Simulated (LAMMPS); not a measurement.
# Geometry relaxation, with input and output: SiC2 (part 1 of 2)

- system: SiC2 (P3m1, 6 atoms in the cell)
- method: classical potential SiC.vashishta (style vashishta) (LAMMPS 22 Jul 2025 update 4)

The structure was built on a prototype by a generator. The run did not end well. The geometry comes from this level: r2SCAN.

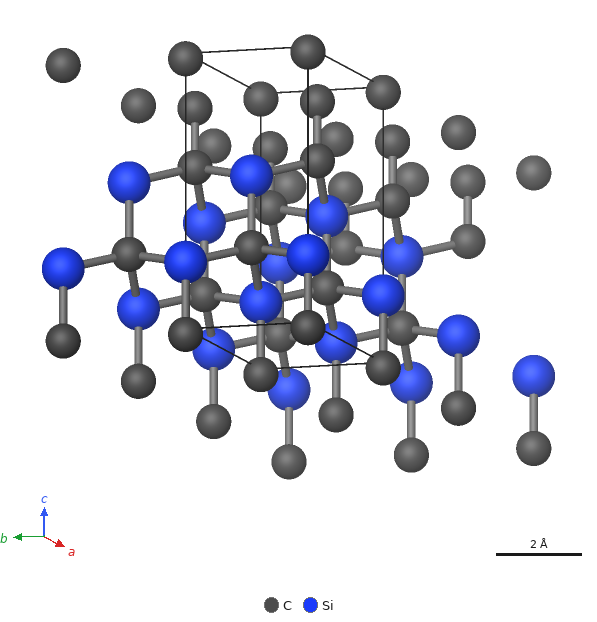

Fig. 1: The input geometry (ball-and-stick view of the cell of the calculation, repeated 3 × 2 × 1, seen at an oblique angle). An atom can appear more than once, as a periodic image.

Input file:
```
units metal
boundary p p p
atom_style atomic
read_data data.lmp
pair_style vashishta
pair_coeff * * SiC.vashishta C Si
thermo_style custom step pe press pxx pyy pzz pyz pxz pxy vol fmax
thermo_modify format float %.8f
dump 1 all custom 10 dump.lmp id type x y z fx fy fz
dump_modify 1 sort id format float %.8f
thermo 10
fix 1 all box/relax tri 0.0 vmax 0.001
min_style cg
minimize 0.0 1.0e-6 400 4000
minimize 0.0 1.0e-6 400 4000
unfix 1
undump 1
write_dump all custom end.lmp id type x y z modify sort id format float %.8f
run 0
```

File data.lmp:
```
crystal

6 atoms
2 atom types

0.0 2.93014443 xlo xhi
0.0 2.53757951 ylo yhi
0.0 7.17548173 zlo zhi
-1.46507221 0.00000000 -0.00000000 xy xz yz

Masses

1 12.0110
2 28.0850

Atoms

1 1 1.46507221 2.53757951 7.03396285
2 1 1.46507221 0.84585984 4.95854117
3 1 0.00000000 1.69171967 2.40595880
4 1 1.46507221 0.84585984 6.49891692
5 2 0.00000000 1.69171967 4.27169005
6 2 2.93014443 0.00000000 1.73898670
```

Run on 1 thread of Arm Neoverse V2, 24 GiB of memory available, shared host.

Launch command:
```bash
lmp -in in.lmp -log none -nocite
```

The program's output:
```
using 1 OpenMP thread(s) per MPI task
Reading data file ...
  triclinic box = (0 0 0) to (2.9301444 2.5375795 7.1754817) with tilt (-1.4650722 0 -0)
WARNING: Triclinic box skew is large. LAMMPS will run inefficiently. (src/src/domain.cpp:221)
  1 by 1 by 1 MPI processor grid
  reading atoms ...
  6 atoms
  read_data CPU = 0.001 seconds
Neighbor list info ...
  max neighbors/atom: 2000, page size: 100000
  master list distance cutoff = 9.35
  ghost atom cutoff = 9.35
  binsize = 4.675, bins = 1 1 2
  1 neighbor lists, perpetual/occasional/extra = 1 0 0
  (1) pair vashishta, perpetual
      attributes: full, newton on
      pair build: full/bin/atomonly
      stencil: full/bin/3d
      bin: standard
Setting up cg style minimization ...
  Unit style    : metal
  Current step  : 0
WARNING: Energy due to 6 extra global DOFs will be included in minimizer energies
 (src/src/min.cpp:222)
Per MPI rank memory allocation (min/avg/max) = 4.177 | 4.177 | 4.177 Mbytes
   Step         PotEng         Press           Pxx            Pyy            Pzz            Pyz            Pxz            Pxy           Volume          Fmax
         0  76.85460471 5118633.89141225 4820602.22216833 4820602.27184269 5714697.18022573 0.01326372 0.02255283 -0.03495401 53.35311119 127.02014950
        10  71.16300553 4605067.95967658 4438292.54445112 4438082.37888573 4938828.95569289 -197.37099567 19275.15721077 -21357.64941682 54.82697038 113.43222542
        20  65.81557132 4133794.00661958 4070330.33871591 4069138.36015330 4261913.32098954 -824.43619209 33661.25854690 -38759.24780157 56.39039667 101.59134285
        30  60.78787618 3707229.24629974 3721984.24979327 3720724.18961127 3678979.29949468 -1256.46844135 45011.90267585 -52869.05404735 58.04608422 91.25216951
        40  56.21769994 3332857.86552211 3404311.39051434 3401679.85705694 3192582.34899506 -2203.08752638 52972.55601234 -63543.66910884 59.73423866 82.49357885
        50  52.10717013 3007399.50919471 3118874.14463811 3115773.04486437 2787551.33808166 -2866.98426431 57720.39256415 -70679.19697539 61.42710587 75.10803000
        60  48.38296347 2722409.70928029 2862173.38908076 2858408.32647054 2446647.41228957 -3509.21226006 60472.54230390 -75768.13640360 63.12716456 68.79660691
        70  44.98903154 2470437.75810491 2629283.90265475 2625300.21013920 2156729.16152078 -4118.52166661 61878.65604782 -79603.34744023 64.83629562 63.34548743
        80  41.88071577 2247579.90718309 2418544.12707495 2414729.00201815 1909466.59245616 -4683.40239448 61752.87087983 -81738.43987163 66.55630082 58.58731311
        90  39.02142584 2048749.95871460 2226485.79125073 2222144.45374714 1697619.63114594 -5057.01910540 60677.20009323 -82760.23575709 68.28877338 54.39766069
       100  36.38221491 1871024.63988119 2052198.36918197 2047486.47826250 1513389.07219910 -4893.47441899 59781.87383150 -82460.05446094 70.03494924 50.66217941
       110  33.93931120 1712009.38616662 1894945.47247814 1889589.91168298 1351492.77433875 -5012.75683686 58753.68391834 -80881.82953473 71.79497042 47.31355450
       120  31.67245083 1568329.91187994 1750987.44563309 1745493.80281666 1208508.48719008 -5838.65067292 56730.71970174 -78520.18058134 73.56884581 44.30119622
       130  29.56486749 1437783.64433830 1618432.65320907 1613080.49121396 1081837.78859186 -5756.47471776 54320.22362345 -76089.57921291 75.35706056 41.58275925
       140  27.60041594 1320995.31854397 1498007.16885024 1493894.14753243 971084.63924925 -5953.94310971 51960.05102114 -72862.75893162 77.16032377 39.12295601
       150  25.76426173 1215959.08501821 1388821.30756409 1385026.03516660 874029.91232395 -6031.39539818 49876.80391844 -69110.46001813 78.97927725 36.88250335
       160  24.04475590 1120855.50163579 1288779.73414978 1285279.07482190 788507.69593570 -6076.51387411 48041.21735111 -65337.69979088 80.81411763 34.83823740
       170  22.43130499 1034267.84474244 1196762.29652994 1192955.77950497 713085.45819241 -6097.04516519 45668.62026002 -63361.52675795 82.66553596 32.96585123
       180  20.91576481 955029.29844025 1111678.64881694 1107229.70962377 646179.53688004 -6208.78272757 43179.79152291 -61686.75669055 84.53376078 31.24509514
       190  19.49003820 882479.07177069 1032701.07657817 1028267.19314770 586468.94558619 -6272.23679594 40645.29790770 -60451.23275707 86.41954050 29.65634536
       200  18.14679995 816120.02665504 959722.41653844 955533.55149694 533104.11192973 -6151.65698967 38136.31320940 -59240.99385601 88.32367118 28.18230890
       210  16.87912164 755231.39411000 891110.92029857 889356.85993371 485226.40209771 -6151.46988333 35563.88092761 -57247.73514311 90.24753312 26.81009954
       220  15.67967194 700434.38714342 828701.43774219 830454.56291294 442147.16077514 -5690.04522990 33203.63895925 -53670.29602881 92.19230400 25.52697302
       230  14.54593044 650036.54850171 771257.81683970 775286.71622951 403565.11243591 -5684.18845275 30622.79245471 -50153.36244468 94.15309106 24.32538539
       240  13.47366711 602965.76559009 717090.78608150 723755.76714965 368050.74353911 -5616.26254148 28519.11680237 -46709.03958694 96.12959169 23.19932178
       250  12.45936766 559572.17361106 666912.22453759 675847.01818865 335957.27810695 -5375.39321752 26413.75889756 -43397.55561147 98.12087754 22.14188272
       260  11.49880816 519330.72326418 621274.12531983 630524.19237493 306193.85209777 -5159.52958556 24566.37231311 -39996.74785408 100.12743096 21.14961227
       270  10.58628723 482730.15964839 580749.75038245 588491.94389674 278948.78466598 -4652.94666280 22821.94996410 -36867.25539547 102.15195929 20.21320667
       280  9.71843387 448266.61383830 542632.16856040 548710.61033990 253457.06261460 -4369.94239056 21333.72460370 -33600.28442730 104.19490295 19.32585354
       290  8.89273137 416210.69140582 507067.31404846 511714.72778790 229850.03238109 -4227.96112939 20000.02767135 -30684.08150840 106.25553304 18.48908743
       300  8.10637722 386411.37204232 473916.20280920 477016.67670719 208301.23661057 -4206.17782465 18564.33373697 -27856.58574097 108.33368937 17.69876165
       310  7.35682477 358436.13631557 442844.85956933 444318.47639372 188145.07298367 -4304.12845488 17172.24756734 -25194.15489982 110.42937276 16.95018628
       320  6.64200040 332369.50473496 413378.64351129 413710.63486966 170019.23582392 -4238.03655842 15735.02524285 -22855.72959242 112.54190833 16.24262947
       330  5.95992835 308636.90561983 385941.49077293 386622.22839099 153346.99769557 -4056.18652213 14341.91487198 -21438.86101389 114.66962304 15.57334400
       340  5.30940084 286733.28681025 360302.54799751 361735.79688634 138161.51554691 -3815.16539218 13007.97652408 -20329.97885186 116.80750558 14.94136117
       350  4.68831754 266462.71288973 336363.87170646 338530.59977797 124493.66718477 -3476.02635315 11655.38731805 -19228.44607787 118.95489642 14.34173855
       360  4.09471778 247465.14427870 313824.74998311 316562.42537615 112008.25747685 -3236.38364844 10349.75987843 -18406.44899205 121.11160673 13.77612043
       370  3.52678396 229702.80019501 292821.26866954 295718.35216773 100568.77974777 -3128.53693785 9059.35144539 -17600.25275680 123.27749867 13.23783067
       380  2.98147284 214121.74096195 275330.59173188 276875.57161749 90159.05953649 -3018.80137229 7890.14367721 -15672.03944098 125.45444086 12.72713253
       390  2.45591000 199426.34924372 258905.09787122 258616.89564822 80757.05421173 -2891.15602803 6854.22005818 -13987.42428403 127.64607668 12.24010172
       400  1.95070664 185873.05917757 243571.26495569 241782.86880128 72265.04377573 -2814.77310669 5724.56424949 -12244.07263880 129.84384242 11.77522540
Loop time of 0.0160942 on 1 procs for 400 steps with 6 atoms

84.6% CPU use with 1 MPI tasks x 1 OpenMP threads

Minimization stats:
  Stopping criterion = max iterations
  Energy initial, next-to-last, final =
         76.8546047132   2.00031358319965   1.95070664080631
  Force two-norm initial, final = 334.64172 26.54018
  Force max component initial, final = 190.30168 14.13455
  Final line search alpha, max atom move = 7.0387012e-05 0.00099488875
  Iterations, force evaluations = 400 400

MPI task timing breakdown:
Section |  min time  |  avg time  |  max time  |%varavg| %total
---------------------------------------------------------------
Pair    | 0.009506   | 0.009506   | 0.009506   |   0.0 | 59.06
Neigh   | 7.5695e-05 | 7.5695e-05 | 7.5695e-05 |   0.0 |  0.47
Comm    | 0.0014006  | 0.0014006  | 0.0014006  |   0.0 |  8.70
Output  | 0.0010829  | 0.0010829  | 0.0010829  |   0.0 |  6.73
Modify  | 0          | 0          | 0          |   0.0 |  0.00
Other   |            | 0.004029   |            |       | 25.03

Nlocal:              6 ave           6 max           6 min
Histogram: 1 0 0 0 0 0 0 0 0 0
Nghost:            834 ave         834 max         834 min
Histogram: 1 0 0 0 0 0 0 0 0 0
Neighs:              0 ave           0 max           0 min
Histogram: 1 0 0 0 0 0 0 0 0 0
FullNghs:         1058 ave        1058 max        1058 min
Histogram: 1 0 0 0 0 0 0 0 0 0
```

Time and hardware: the LAMMPS run behind this (6 atoms in its input) lasted 0.15 s of wall time on one thread of Arm Neoverse V2. The machine was shared with other jobs.
